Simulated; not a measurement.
A series of calculations on Si$_{2}$H$_{4}$OCl$_{4}$

**1. Relaxation**

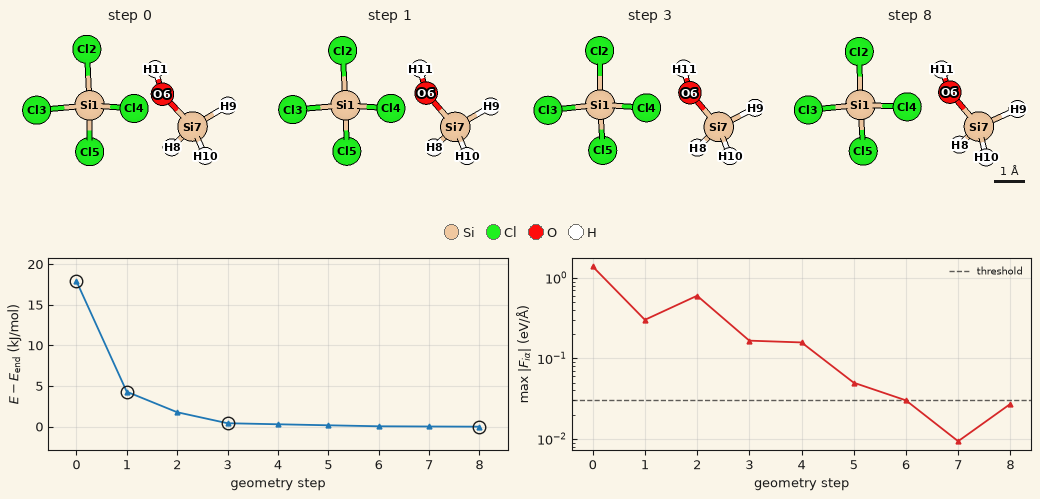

Frames of a relaxation of Si₂H₄OCl₄, marked on the history of the run. The picture is a ball-and-stick view, seen at a tilt.

The run was meant to prepare an end point of a later path (reaction) calculation, from a guessed geometry; whether the relaxed structure still is that end point isn't judged here.

The calculation used RHF/def2-SVP. Set-up: no spin polarisation; force threshold 0.03 eV/Å; at most 50 steps.

**What happens along the run?**

The largest moves after the best rigid fit, 0.38 Å, are those of Si1 and Cl3. By element the largest moves are Si 0.38 Å, Cl 0.38 Å, H 0.36 Å, O 0.34 Å. Near-neighbour distances that change, for instance: Si1–Cl2 2.102 → 2.041 Å, O6–H11 0.968 → 0.944 Å, Si1–Cl3 2.051 → 2.040 Å, O6–Si7 1.661 → 1.655 Å. Among the angles between lasting bonds that change: Cl2–Si1–Cl3 105.0° → 108.1°, Cl4–Si1–Cl5 113.7° → 110.7°, Cl2–Si1–Cl5 112.5° → 110.1°. After 8 geometry steps the energy has fallen by 17.9 kJ/mol. The largest force component goes from 1.4 to 0.027 eV/Å. From step 0 to 1: H11 moves most (0.19 Å), energy −13.6 kJ/mol. From step 1 to 3: Si and Cl atoms move most (0.21 Å), energy −3.88 kJ/mol. From step 3 to 8: H atoms move most (0.16 Å), energy −0.42 kJ/mol.

| step | E − E(0), kJ/mol | largest force component, eV/Å |
| --- | --- | --- |
| 0 | 0.00 | 1.3843 |
| 1 | -13.63 | 0.3012 |
| 2 | -16.15 | 0.5999 |
| 3 | -17.51 | 0.1661 |
| 4 | -17.64 | 0.1578 |
| 5 | -17.76 | 0.0499 |
| 6 | -17.88 | 0.0301 |
| 7 | -17.91 | 0.0094 |
| 8 | -17.93 | 0.0272 |

Limits of the set-up: the start holds two separate molecules, 2.6 Å apart at their closest, whose relative position is a soft coordinate and is computed without a dispersion correction; Hartree-Fock leaves out electron correlation.

**2. Relaxation**

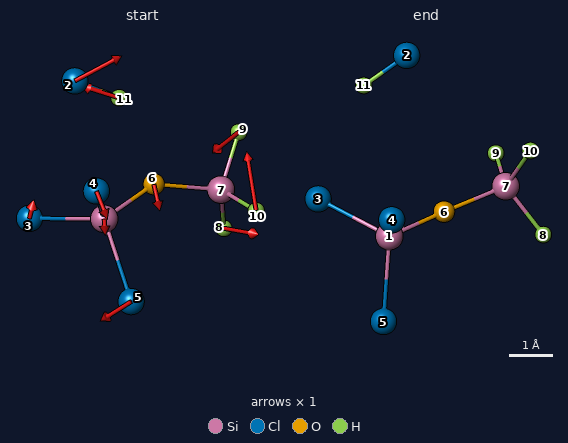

The structure of Si2H4OCl4 before (left) and after (right) a relaxation, at one scale. The red arrows give the displacements, at their true length.

Style: ball-and-stick. Shown at a tilt.

The run was meant to prepare an end point of a later path (reaction) calculation, from a guessed geometry; whether the relaxed structure still is that end point isn't judged here.

Method: RHF/def2-SVP.

Input file:
```yaml
crystal:
  periodic: [false, false, false]
  atoms:
    - { symbol: Si, position_ang: [-0.292118, -0.095744, -0.546586] }
    - { symbol: Cl, position_ang: [-0.324713, 1.085141, 2.588448] }
    - { symbol: Cl, position_ang: [1.401249, -0.85911, 0.271948] }
    - { symbol: Cl, position_ang: [-0.200393, 1.920135, -0.793494] }
    - { symbol: Cl, position_ang: [-0.491041, -0.921079, -2.42186] }
    - { symbol: O, position_ang: [-1.635158, -0.547411, 0.292273] }
    - { symbol: Si, position_ang: [-3.168612, -1.178169, 0.086022] }
    - { symbol: H, position_ang: [-3.071677, -2.619753, -0.20648] }
    - { symbol: H, position_ang: [-3.88074, -0.957739, 1.357895] }
    - { symbol: H, position_ang: [-3.84489, -0.468101, -1.016092] }
    - { symbol: H, position_ang: [-1.278808, 0.209029, 2.339728] }
basis:
  gaussian: { orbitals: def2-SVP }
hamiltonian:
  xc: hf
relax:
  f_tol: 0.03
  max_steps: 50
output:
  orbitals: {}
```

Run as
```bash
dft run input.yaml --threads 4 --pin off --max-ram 5120MiB --backend cpu --events-out ev --progress --plain --runs-dir out
```

### Summarise the run.

The atom that moves furthest after the best rigid fit is H10 (1.44 Å). By element the largest moves are H 1.44 Å, Cl 1.30 Å, O 0.67 Å, Si 0.41 Å. Near-neighbour distances that change, for instance: Si1–O6 1.647 → 1.593 Å, Cl2–H11 1.319 → 1.274 Å, Si1–Cl3 2.030 → 2.054 Å, Si1–Cl5 2.058 → 2.041 Å. Among the angles between lasting bonds that change: Si1–O6–Si7 142.1° → 171.2°, Cl5–Si1–O6 106.0° → 110.5°, Cl3–Si1–Cl4 112.6° → 108.4°. The energy falls by 7.94 kcal/mol in 37 accepted moves (43 points after the start). The largest force component goes from 1.1 to 0.025 eV/Å. The line search rejected the trial steps at points 5, 8, 13, 16, 20, 32 of the run, counted from 0. The forces were under the threshold at step 9 (counted from 0), but the run went on from there. The run took 66 s on 4 threads of Arm Neoverse V2 (shared host), peak memory 0.43 GiB.

Limits of the set-up: the start holds two separate molecules, 2.2 Å apart at their closest, whose relative position is a soft coordinate and is computed without a dispersion correction; Hartree-Fock leaves out electron correlation.

**3. Path**

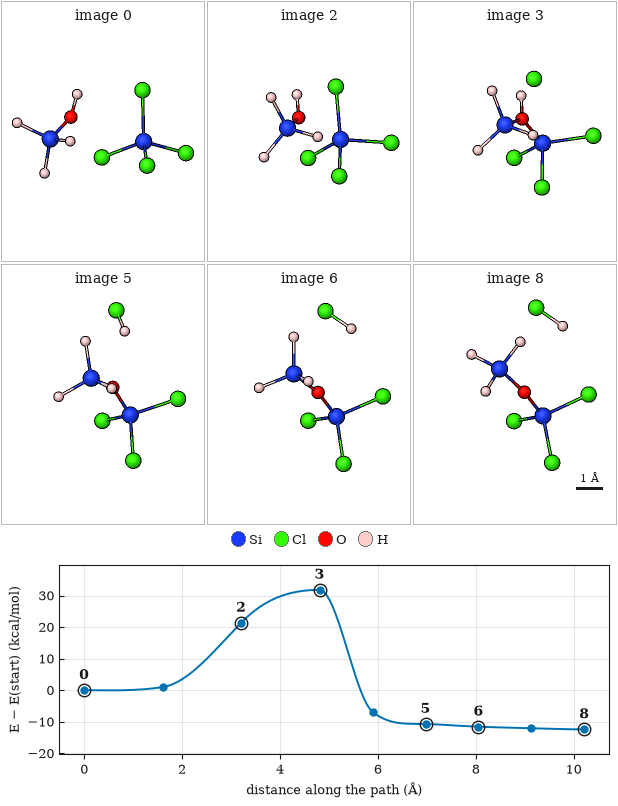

NEB run on Si2H4OCl4, made up at the start of SiCl4 and SiH$_{4}$O. Images are numbered from 0 (start) to 8 (end). A ball-and-stick model, seen from a free direction.

The calculation used RHF/def2-SVP. Settings: 7 movable images; climbing image; force threshold 0.05 eV/Å; iteration limit 60; starting path through a guess of the saddle point.

Q: Describe the mechanism and the energy profile.

A: Forward barrier 31.8 kcal/mol, backward barrier 44.2 kcal/mol, with image 3 at the top; the reaction energy is −12.4 kcal/mol. Breaking: H–O (0.94 → 3.53 Å), Cl–Si (2.04 → 4.32 Å). Forming: Cl–H (3.17 → 1.27 Å), O–Si (3.60 → 1.59 Å). The band is converged. At the top, the vibrational analysis gives one imaginary mode (240i cm⁻¹), as a transition state must have.

Limits of the set-up: the start holds two separate molecules, 3.2 Å apart at their closest, whose relative position is a soft coordinate and is computed without a dispersion correction; Hartree-Fock leaves out electron correlation.

The run took 6 min on 4 threads of Arm Neoverse V2 (shared host), peak memory 0.46 GiB.
